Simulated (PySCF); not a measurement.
## Electronic structure of C₃H₁₅N₃OSi₂ in real space

```xyz
24

C    -4.1032   -0.1569   -0.4895
C    -2.7851    0.6068   -0.4252
C    -1.7085   -0.1628    0.3324
Si   -0.0610    0.7772    0.3683
O     0.3224    1.2133   -1.1417
N     1.2390   -0.2084    0.9749
Si    2.6073   -0.7496    0.0871
N     3.0449    0.5642   -0.9648
N     3.8317   -1.0903    1.2605
H    -3.9612   -1.1182   -0.9806
H    -4.4898   -0.3408    0.5119
H    -4.8472    0.4073   -1.0484
H    -2.4288    0.8057   -1.4369
H    -2.9447    1.5734    0.0582
H    -1.5778   -1.1401   -0.1373
H    -2.0573   -0.3529    1.3488
H    -0.1403    1.9674    1.2309
H     1.2594    1.1019   -1.3601
H     1.1288   -0.5806    1.9002
H     2.3050   -1.8495   -0.8395
H     3.7048    0.3655   -1.7005
H     3.3200    1.4165   -0.5005
H     3.5868   -1.6794    2.0385
H     4.7432   -1.3501    0.9211
```

Geometry: GFN2-xTB.

Level of theory: PBE0/pcSseg-1, SCF density, gas phase, non-relativistic (PySCF).

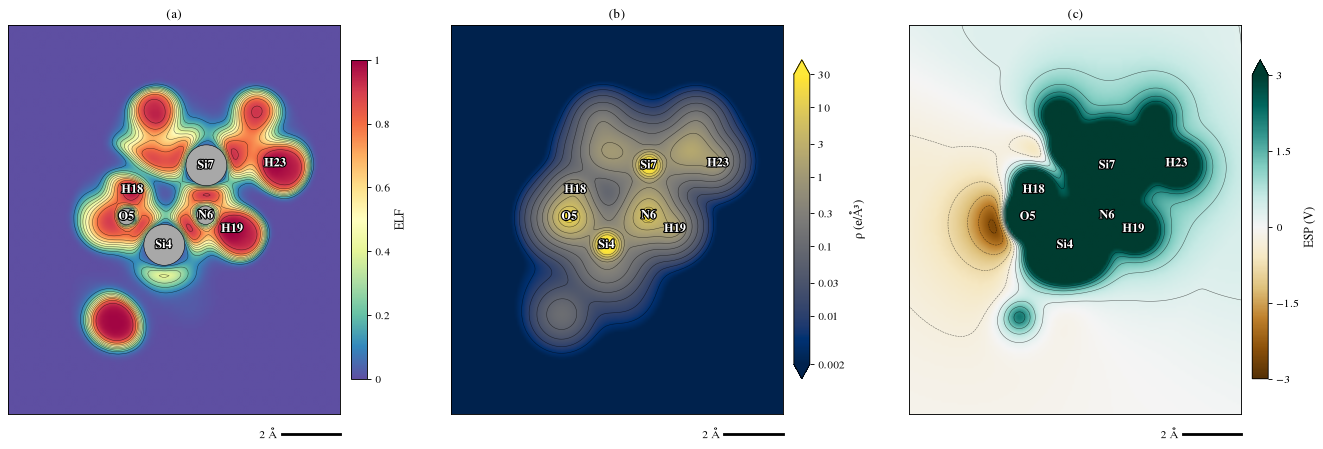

Figure 1. (a) ELF; (b) electron density; (c) electrostatic potential on the plane of atoms Si4, N6 and H19. Grey discs cover the atomic cores in the ELF map.

Read the bonding off the picture.

Answer. Atoms in the plane: Si, O, N and H.
Si–O (1.62 Å): ρ is about 1.2 e/Å³ halfway; the ELF peaks at about 0.85 between the atoms (a short, strongly polar bond).
Si–N (1.72 Å): ρ is about 1.1 e/Å³ halfway; the ELF peaks at about 0.90 between the atoms, as expected for a shared but strongly polarised pair.
O–H (0.97 Å): ρ at the midpoint is about 3.7 e/Å³; the ELF climbs to about 1 towards the hydrogen, as it does in any bond to H; an ordinary covalent bond to hydrogen.
N–H (1.00 Å): the density is about 2.8 e/Å³ at the midpoint; the ELF climbs to about 1 towards the hydrogen (a covalent bond by its length).
The ELF also peaks beside O5, away from the bonds: lone-pair regions.
In this plane, outside the dense part of the molecule, the potential is most negative (−2.5 V) near O5.

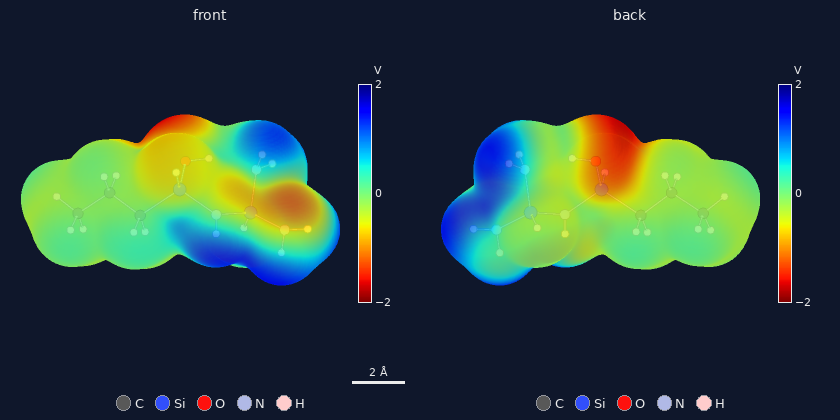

Figure 2. The molecular electrostatic potential painted on the density surface at 0.001 e/bohr³, seen from the front and from behind; the colour scale runs from red (negative) to blue (positive).

Where is the surface potential most negative and most positive?

Answer. The most negative region (about −1.7 V) lies over O5, the most positive (about +1.5 V) over H19, H21, H23 and H24. O5 is a likely acceptor of a hydrogen bond.

Timing: the PBE0/pcSseg-1 NMR shielding run behind this (24 atoms in its input) took 79 s of wall time on one thread of Arm Neoverse V1, with a peak memory of 1.1 GiB. The host was shared with other jobs.
